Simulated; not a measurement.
# Electron bands of 1T-BiSeBr monolayer

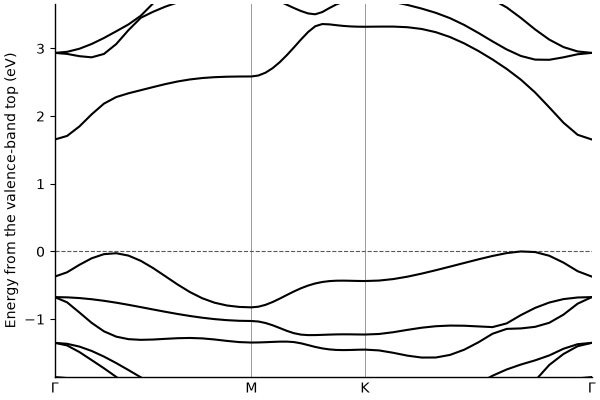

1T-BiSeBr monolayer, a = 4.122 Å in the plane. The bands below were computed with PBE (a plane-wave cutoff of 420 eV and 12 × 12 × 1 k-points). Zero is the top of the valence band.

On the lines shown, the highest filled state is between Γ and K (about 31 % of the way from Γ), the lowest empty one at Γ. That makes an indirect gap of 1.65 eV. Vertical transitions start at 2.02 eV, between Γ and M (about 6 % of the way from Γ). PBE as a rule gives too small a gap, so the measured one is probably larger. Spin–orbit coupling is left out.

| point | highest filled (eV) | lowest empty (eV) | difference (eV) |
| --- | --- | --- | --- |
| Γ | −0.37 | 1.65 | 2.03 |
| M | −0.83 | 2.59 | 3.41 |
| K | −0.44 | 3.32 | 3.76 |

The run (SCF, bands and DOS, PBE-D3(BJ), BiSeBr, 3 atoms, k-mesh 12×12×1, cutoff 420 eV) took 28 s on 2 threads of Intel Xeon at 2.50GHz (Skylake/Cascade Lake), shared host.
